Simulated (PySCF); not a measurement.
## Electronic structure of C₅H₂F₃O (SMILES O=c1cc1[C@H](F)[C](F)F) (doublet) in real space

The calculation's input:

```
{"job": {"kind": "epr", "basis": "pcH-1"}, "charge": 0, "multiplicity": 2}
O      2.133734     1.316867    -1.734351
C      1.636484     0.690890    -0.863497
C      1.605805     0.109580     0.438519
C      0.524781    -0.087283    -0.347353
C     -0.845247    -0.644217    -0.400116
F     -1.420104    -0.434728    -1.622891
C     -1.671164    -0.011658     0.686540
F     -1.416355    -0.474649     1.918002
F     -1.746265     1.320367     0.724389
H      2.029769    -0.050273     1.404207
H     -0.826013    -1.732226    -0.229413
```

Launched as:

```sh
OMP_NUM_THREADS=1 python probes_run.py task.json out
```

Geometry: GFN2-xTB.

Method: PySCF 2.14.0, density-fitted response routines, UKS B3LYP, pcH-1 on C F H O, non-relativistic, mean-field spin-orbit, GIAO.

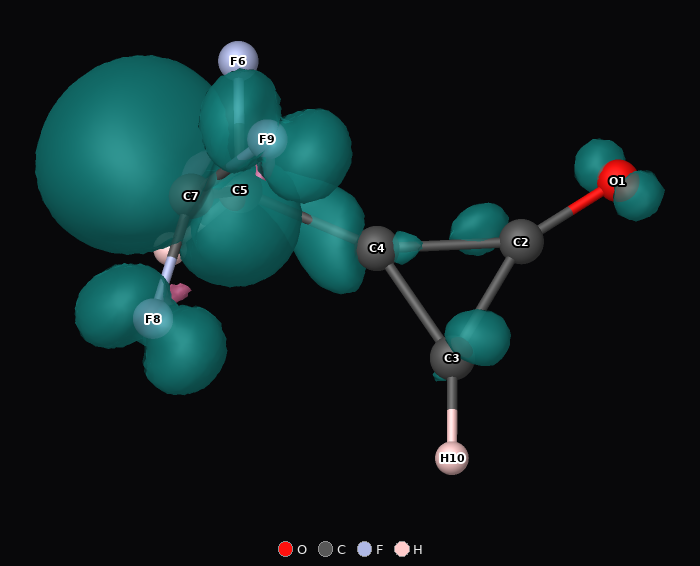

Figure 1. Isosurfaces of the spin density at +0.02 (teal) and −0.02 e/Å³ (pink), seen at a tilt.

Q: Where is the unpaired spin?

A: The unpaired spin (1 electron) lies mostly on C7 (about 0.7), F9 (about 0.1) and F8 (about 0.1), in electrons by Hirshfeld's partition.

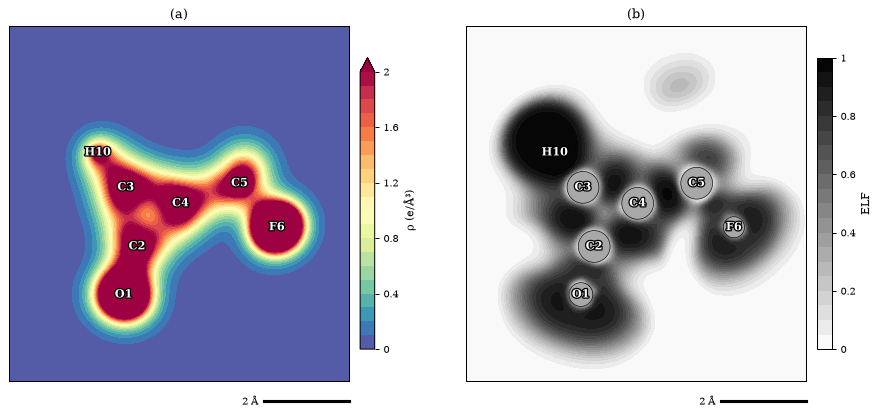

Figure 2. (a) electron density; (b) electron localisation function on the plane of atoms C2, C3 and C4. Grey discs cover the atomic cores in the ELF map.

Q: Interpret the plot.

A: The plane passes through O, C, F and H nuclei.
C–O (1.18 Å): the density is about 3.4 e/Å³ at the midpoint; the ELF peaks at about 0.85 between the atoms: a multiple bond.
C–C (1.35 Å): ρ at the midpoint is about 2.1 e/Å³; the ELF peaks at about 0.85 between the atoms, as expected for localised, covalent bonding.
C–H (1.07 Å): the density is about 2.1 e/Å³ at the midpoint; the ELF climbs to about 1 towards the hydrogen, as it does in any bond to H (a covalent bond by its length).
C–C (1.43 Å): the density is about 1.8 e/Å³ at the midpoint; the ELF peaks at about 0.85 between the atoms, as expected for a covalent bond.
C–C (1.48 Å): ρ at the midpoint is about 1.8 e/Å³; the ELF peaks at about 0.95 between the atoms; a shared electron pair.
The ELF also peaks beside O1 and F6, away from the bonds: non-bonding electrons, paired or unpaired.

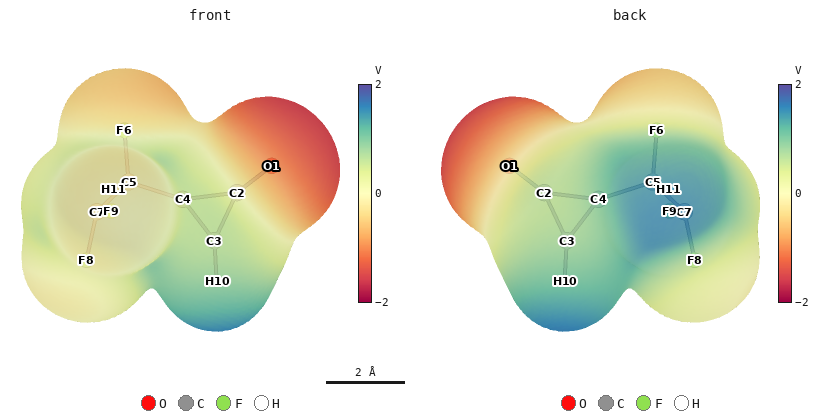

Figure 3. The electrostatic potential painted on the density surface at 0.001 e/bohr³, seen from the front and from behind; red is negative and blue positive.

Q: Which sites attract a positive test charge, and which a negative one?

A: A positive charge is drawn to the negative regions and a negative charge to the positive ones. The most negative region (about −1.6 V, or −37 kcal/mol for a unit charge) lies over O1, the most positive (about +1.6 V, or +37 kcal/mol for a unit charge) over H10 and H11. O1 is a likely acceptor of a hydrogen bond.

The PySCF run behind this (11 atoms in its input) needed 70 s of wall time on one thread of Arm Neoverse V1, with a peak memory of 0.98 GiB. The host was shared with other jobs.
